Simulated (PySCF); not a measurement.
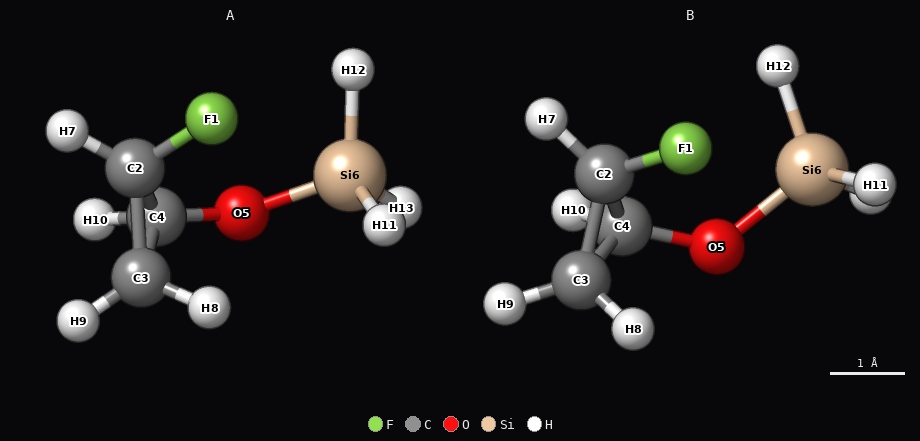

Two geometries of C3H7FOSi, drawn at one scale. One is the start of a relaxation, the other its converged end. A ball-and-stick model, seen at a tilt.

The calculation used PBE0-D3(BJ)/def2-SVP geometry optimisation, gas phase (PySCF 2.14.0, density-fitted response routines). 

**Which one is relaxed?**

Structure B is the relaxed one. The start comes from GFN2-xTB. Its atoms were then displaced at random by about 0.01 Å. Over 16 geometry steps the energy falls by 5.96 kcal/mol. The largest move after the best rigid fit is that of H11, 0.70 Å. Largest moves by element: H 0.70 Å, O 0.62 Å, F 0.50 Å, C 0.27 Å, Si 0.12 Å. Near-neighbour distances that change, for instance: Si6–H13 1.438 → 1.491 Å, C4–O5 1.331 → 1.375 Å, O5–Si6 1.638 → 1.678 Å, Si6–H12 1.457 → 1.494 Å. Among the angles between lasting bonds that change: O5–Si6–H13 96.0° → 105.9°, C2–C4–O5 125.3° → 119.1°, C3–C4–O5 122.8° → 117.7°. Among other motions, torsion angles change about C4–O5 by about 60°, O5–Si6 by about 45°. Cost: 92 s on 1 thread of Arm Neoverse V1, with other jobs on the host.
